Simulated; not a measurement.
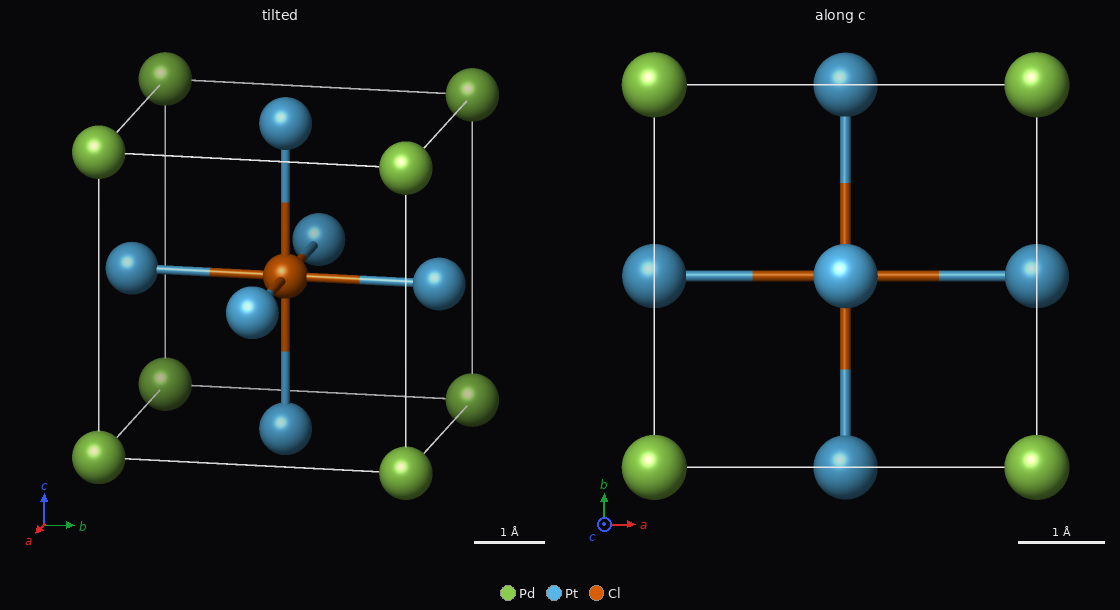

The image is a ball-and-stick drawing of a crystal, viewed slightly off an axis and along the c axis. One conventional unit cell is framed, with atoms on its boundary repeated. Cell: a = 4.49 Å, b = 4.49 Å, c = 4.49 Å, α = 90.00°, β = 90.00°, γ = 90.00°.

Provenance: a structure type filled with these elements by a generator (whether the compound takes this form wasn't checked). Earlier steps of the study, as a rule a relaxation of our own, may have changed the cell and positions, so they can lie some per cent off the listed ones. It went into a calculation with the program.

> What structure is drawn here?

The solid is PdPt3Cl. The structure has Pm-3m (No. 221) symmetry and a primitive cubic lattice. It adopts the structure known as cubic antiperovskite. Atoms per cell: 5 (1 Pd, 3 Pt, 1 Cl). Pt bonds to two Cl in a linear arrangement at about 2.2 Å. Around each Cl lie six Pt in an octahedral arrangement at about 2.2 Å. The bonds build a three-dimensional framework; Pd atoms get no bond from the drawing's distance rule.

Computational set-up: unnamed code, DFT PBE, scalar-relativistic, plane waves, PAW, plane-wave cutoff 420 eV, k-point mesh 8×8×8, Gaussian smearing of 0.1 eV, no spin polarisation.

> Is the electronic structure metallic or gapped?

A metal: bands cross the Fermi level.

> What charge does Bader's analysis assign to each element?

Pd +0.08 e; Pt +0.09 e; Cl -0.35 e.

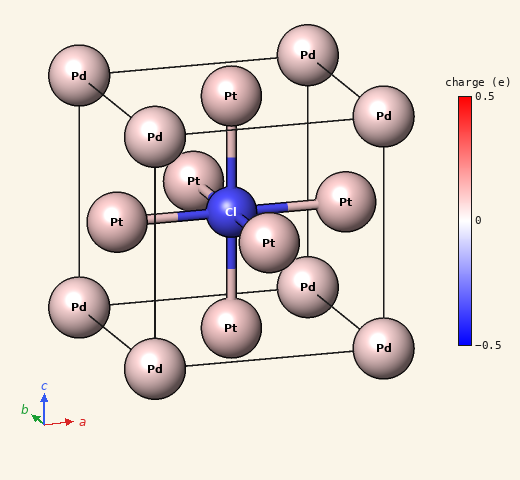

The atoms coloured by those charges. The run's cell of 5 atoms is drawn.

> Are forces and stress small enough to call this relaxed?

Yes. All forces vanish to within 0.01 eV/Å. The pressure is 0.0 GPa, close to zero.

Run time: the PBE single point behind this (5 atoms in its input) took 68 s of wall time on one thread of Intel Xeon at 2.7 GHz, with a peak memory of 0.53 GiB. Command: `dft run input.yaml --threads 1 --pin off --max-ram 2560MiB --backend cpu --events-out ev --progress --plain --runs-dir out`. The host was shared with other jobs. The program was a development build.
